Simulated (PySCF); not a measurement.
Single-point calculation, with input and output: OF2 (charge +1)

OF2, charge +1, multiplicity 4, SMILES F[O+]F, computed with RPA (PBE)/cc-pVTZ, UKS (PySCF 2.14.0).

The geometry is that of the parent species in another charge or spin state. The geometry comes from this level: GFN2-xTB.

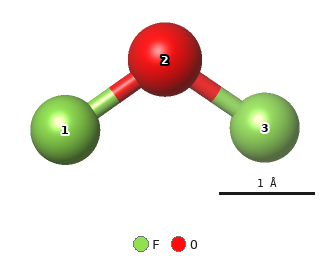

**Figure 1.** The structure as given in the input (ball-and-stick view, seen on its broad side; atoms are numbered from 1 in the order of the input). Bond lengths as drawn: F–O 1.29 Å.

### Input file (run.py)
```python
from pyscf import gto, dft
from pyscf.gw.urpa import URPA

mol = gto.Mole()
mol.atom = 'input.xyz'
mol.charge = 1
mol.verbose = 3
mol.spin = 3
mol.max_memory = 1860
mol.basis = 'cc-pvtz'
mol.build()

mf = dft.UKS(mol, xc='pbe')
mf.conv_tol = 1e-10
mf.grids.level = 5
mf.kernel()
if not mf.converged:
    mf = mf.newton().run(mf.mo_coeff, mf.mo_occ)

rpa = URPA(mf, frozen=3)
rpa.kernel()
e_exx = mf.to_hf().energy_tot(mf.make_rdm1())
e_tot = e_exx + rpa.e_corr
print('E = %.10f Eh' % e_tot)
```

### File input.xyz
```
3

F      0.928320    -0.299370     0.478940
O      0.000600     0.484920     0.053430
F     -0.928920    -0.185540    -0.532380
```

Launched with:
```bash
OMP_NUM_THREADS=1 python run.py
```

### The program's output
```
WARN: HOMO -0.0371040561132165 >= LUMO -0.400611792473434

WARN: HOMO -0.570716369210055 >= LUMO -0.785843822820082

WARN: HOMO -0.507950672917982 >= LUMO -0.770427116249243

WARN: HOMO -0.471230211625267 >= LUMO -0.728910047617305

WARN: HOMO -0.470196387661613 >= LUMO -0.724144366484182

WARN: HOMO -0.469353421455182 >= LUMO -0.727145502348013

WARN: HOMO -0.466420879946451 >= LUMO -0.725756341675906

WARN: HOMO -0.467161425040919 >= LUMO -0.724440162081757

WARN: HOMO -0.467438138341221 >= LUMO -0.724651123889524

WARN: HOMO -0.467273835648378 >= LUMO -0.724551168999692

WARN: HOMO -0.467272547879727 >= LUMO -0.724578900952924

WARN: HOMO -0.467343369100492 >= LUMO -0.724636550444719

WARN: HOMO -0.467304373050837 >= LUMO -0.724603849463385

WARN: HOMO -0.467311323662104 >= LUMO -0.724610301074181

WARN: HOMO -0.467310595312416 >= LUMO -0.724609557593974

WARN: HOMO -0.467310906565396 >= LUMO -0.724609666353089

converged SCF energy = -273.799254946816  <S^2> = 3.7554728  2S+1 = 4.0027355
E(URPA) = -273.913100304094  E_corr = -1.1460831586715  E_hf = -272.767017145423
E = -273.9133514578 Eh
```

### Results in brief

- outcome: converged
- total energy: −273.913351 hartree
- SCF energy: −273.799255 hartree
- correlation energy: −1.146083 hartree
- basis functions: 90
- ⟨S²⟩: 3.755
- hardware: 1 thread of Arm Neoverse V2, 24 GiB of memory available, shared host
- wall time: 20 s
- peak memory: 0.44 GiB

### Notes

Further notes kept with the run: dipole of an ion depends on the origin.
